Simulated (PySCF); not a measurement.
**Geometry relaxation, with input and output: CH5OSi**

- system: CH5OSi, multiplicity 2, SMILES C[SiH]O
- method: PBE0-D3(BJ)/def2-SVP geometry optimisation, gas phase (PySCF 2.14.0)

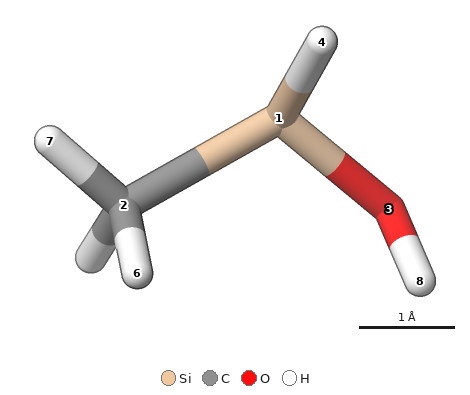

Fig. 1: The input geometry (stick view, seen at a tilt; atoms are numbered from 1 in the order of the input).

Key numbers

| quantity | value |
| --- | --- |
| outcome | converged |
| total energy | −405.390086 hartree |
| ⟨S²⟩ | 0.751 |
| dipole moment | 1.88 D |
| point group | C1 |
| hardware | 1 CPU thread, shared host |
| wall time | 26 s |
| peak memory | 0.37 GiB |

Input file
```
{"job": {"xc": "PBE0", "basis": "def2-SVP", "d3": "d3bj", "grid": 2, "kind": "geom", "shake": 0.01}, "charge": 0, "multiplicity": 2}
Si     0.580025     0.749001    -0.291805
C     -1.060999    -0.214806    -0.130262
O      1.844430    -0.197917    -0.398249
H      0.763546     1.734905     0.794232
H     -1.204244    -0.904183    -0.967388
H     -1.058618    -0.793989     0.787479
H     -1.904707     0.449199    -0.090733
H      2.086645    -0.850763     0.268826
```

The first line tells a small driver script what to run in PySCF; the rest is the geometry in Å.

Run as:
```bash
OMP_NUM_THREADS=1 python <driver script> task.json out
```

What the program printed
```
step   0  E = -405.38384751  max force = 0.053683
step   1  E = -405.38984464  max force = 0.006891
step   2  E = -405.39003673  max force = 0.002581
step   3  E = -405.39006624  max force = 0.001636
step   4  E = -405.39008283  max force = 0.000271
step   5  E = -405.39008650  max force = 0.000360
optimisation converged
```

Trajectory as extended XYZ (Å, eV, eV/Å), 6 frames, from step=0 to step=5
```
8
Properties=species:S:1:pos:R:3:forces:R:3 step=0 energy=-11031.05636
Si    0.5800    0.7490   -0.2918   -2.7605   1.4454  -0.4147
C    -1.0610   -0.2148   -0.1303    1.0924   0.0951  -0.2115
O     1.8444   -0.1979   -0.3982    2.4828  -2.0754  -0.0323
H     0.7635    1.7349    0.7942   -0.1078   0.2892   0.4501
H    -1.2042   -0.9042   -0.9674    0.0398  -0.1175  -0.1985
H    -1.0586   -0.7940    0.7875   -0.0136  -0.4018   0.5499
H    -1.9047    0.4492   -0.0907   -0.7171   0.6531   0.0015
H     2.0867   -0.8508    0.2688   -0.0159   0.1118  -0.1445
8
Properties=species:S:1:pos:R:3:forces:R:3 step=1 energy=-11031.21955
Si    0.5129    0.7614   -0.3880   -0.2317   0.0406   0.2874
C    -1.0681   -0.2189   -0.0887   -0.0896   0.0110  -0.0984
O     1.8368   -0.2367   -0.4834    0.1898   0.1077  -0.3543
H     0.6714    1.7600    0.7342    0.0175   0.0224  -0.0884
H    -1.2457   -0.9352   -0.9062   -0.0130  -0.0034   0.0125
H    -1.0264   -0.7878    0.8575    0.0654   0.0392  -0.0187
H    -1.9377    0.4567   -0.0327    0.0357  -0.0116  -0.0078
H     2.0326   -0.8537    0.2195    0.0260  -0.2058   0.2678
8
Properties=species:S:1:pos:R:3:forces:R:3 step=2 energy=-11031.22478
Si    0.5103    0.7536   -0.3669   -0.1327   0.0955  -0.0017
C    -1.0759   -0.2216   -0.0913   -0.0061  -0.0103  -0.0102
O     1.8454   -0.2344   -0.4863    0.1280  -0.0619  -0.0266
H     0.6746    1.7744    0.7304    0.0033  -0.0341  -0.0072
H    -1.2515   -0.9375   -0.9093    0.0129   0.0083   0.0090
H    -1.0327   -0.7885    0.8549    0.0021  -0.0035   0.0068
H    -1.9423    0.4568   -0.0380    0.0201   0.0077   0.0028
H     2.0479   -0.8569    0.2186   -0.0276  -0.0016   0.0272
8
Properties=species:S:1:pos:R:3:forces:R:3 step=3 energy=-11031.22558
Si    0.5087    0.7556   -0.3702   -0.0521   0.0349   0.0000
C    -1.0743   -0.2219   -0.0932   -0.0049  -0.0112  -0.0033
O     1.8465   -0.2335   -0.4845    0.0841  -0.0507  -0.0014
H     0.6727    1.7700    0.7306    0.0013   0.0005   0.0063
H    -1.2498   -0.9374   -0.9110    0.0019   0.0003   0.0009
H    -1.0275   -0.7886    0.8532   -0.0004  -0.0003   0.0017
H    -1.9395    0.4572   -0.0374    0.0012   0.0044   0.0020
H     2.0389   -0.8556    0.2247   -0.0312   0.0220  -0.0061
8
Properties=species:S:1:pos:R:3:forces:R:3 step=4 energy=-11031.22603
Si    0.5088    0.7577   -0.3723    0.0133  -0.0139   0.0004
C    -1.0723   -0.2230   -0.0964    0.0067  -0.0017   0.0039
O     1.8506   -0.2320   -0.4809    0.0100   0.0031  -0.0010
H     0.6704    1.7685    0.7317   -0.0023   0.0120   0.0048
H    -1.2473   -0.9383   -0.9141   -0.0036  -0.0021  -0.0040
H    -1.0228   -0.7895    0.8500   -0.0032   0.0001  -0.0016
H    -1.9370    0.4563   -0.0386   -0.0072  -0.0011  -0.0003
H     2.0255   -0.8538    0.2328   -0.0137   0.0036  -0.0021
8
Properties=species:S:1:pos:R:3:forces:R:3 step=5 energy=-11031.22613
Si    0.5098    0.7590   -0.3720    0.0185  -0.0174  -0.0008
C    -1.0708   -0.2238   -0.0984    0.0074   0.0023   0.0043
O     1.8532   -0.2304   -0.4774   -0.0096   0.0177   0.0048
H     0.6681    1.7704    0.7324   -0.0021   0.0070  -0.0005
H    -1.2446   -0.9391   -0.9164   -0.0022  -0.0011  -0.0033
H    -1.0217   -0.7903    0.8481   -0.0028  -0.0008  -0.0017
H    -1.9363    0.4546   -0.0409   -0.0044  -0.0023  -0.0013
H     2.0181   -0.8545    0.2367   -0.0048  -0.0055  -0.0015
```

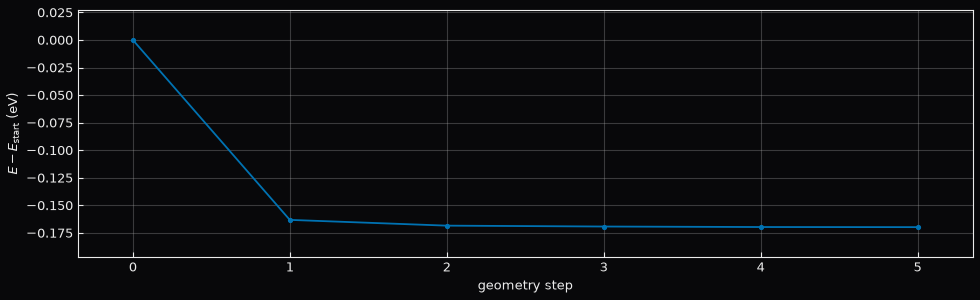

Fig. 2: Progress of the relaxation, step by step (steps are counted from 0).

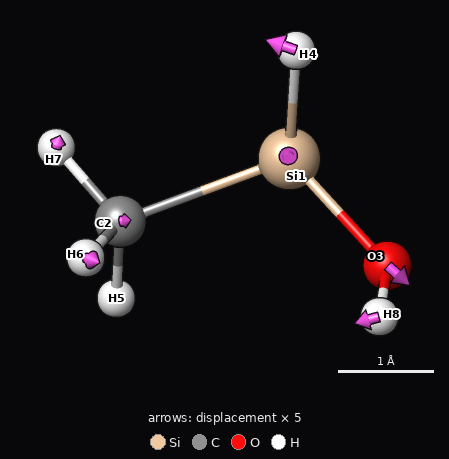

Fig. 3: The starting structure with the displacements as pink arrows, magnified 5 times (ball-and-stick view, seen at a tilt). The two geometries are laid on each other by the best rigid fit. After 5 geometry steps the energy has fallen by 0.170 eV. The largest force component goes from 2.8 to 0.018 eV/Å. The atom that moves furthest after the best rigid fit is H4 (0.072 Å). Largest moves by element: H 0.072 Å, O 0.067 Å, Si 0.044 Å, C 0.026 Å. Distances before and after: Si1–O3 1.583 → 1.672 Å, Si1–C2 1.910 → 1.881 Å, Si1–H4 1.478 → 1.506 Å, C2–H7 1.074 → 1.101 Å. Among the angles that change: Si1–O3–H8 124.0° → 118.3°, C2–Si1–H4 112.4° → 109.4°. (Atoms are counted from 1 in the order of the input.)

Hardware used: one thread of Arm Neoverse N1. The machine was shared with other jobs.
